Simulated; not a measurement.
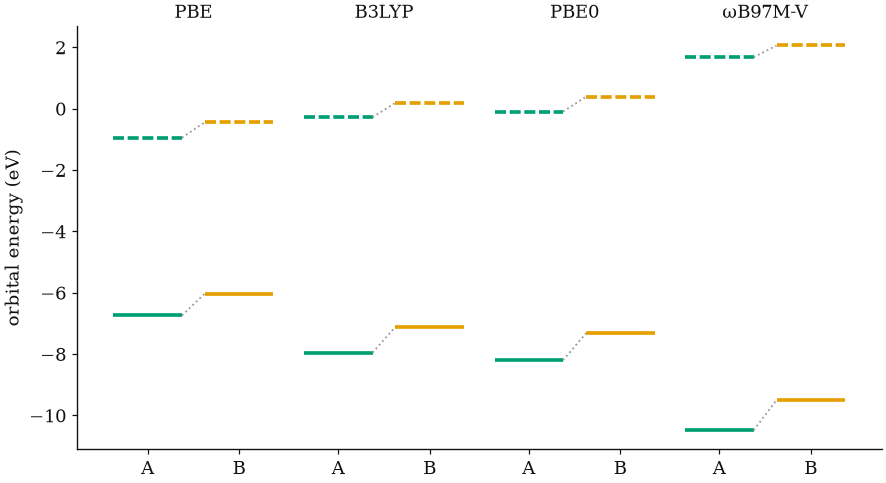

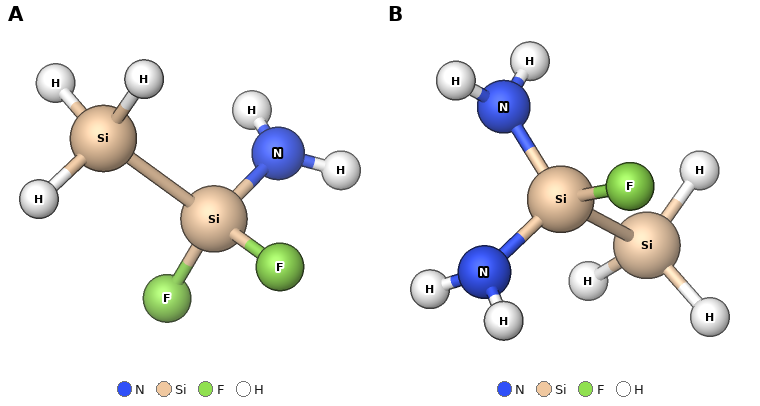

One change: A, Si₂NH₅F₂ (SMILES N[Si](F)(F)[SiH3]), becomes B, Si₂N₂H₇F (SMILES N[Si](N)(F)[SiH3]). F on Si is replaced by NH₂. HOMO (solid) and LUMO (dashed) computed in def2-TZVPP at PBE0-D4/def2-TZVP geometries, both minima by their frequencies, gas phase. Empty levels above zero depend strongly on the basis.

> What does the change do to HOMO and LUMO?

PBE: the HOMO rises by 0.72 eV, the LUMO rises by 0.51 eV, and the separation goes from 5.80 to 5.59 eV. B3LYP: the HOMO rises by 0.84 eV, the LUMO rises by 0.47 eV, and the separation goes from 7.67 to 7.30 eV. PBE0: the HOMO rises by 0.88 eV, the LUMO rises by 0.48 eV, and the separation goes from 8.11 to 7.71 eV. ωB97M-V: the HOMO rises by 0.98 eV, the LUMO rises by 0.38 eV, and the separation goes from 12.16 to 11.56 eV.

> Do the functionals agree on the effect?

They agree on the direction for both levels; the HOMO shift lies between 0.72 and 0.98 eV and the LUMO shift between 0.38 and 0.51 eV, while the separations themselves differ by up to 6.4 eV between functionals.
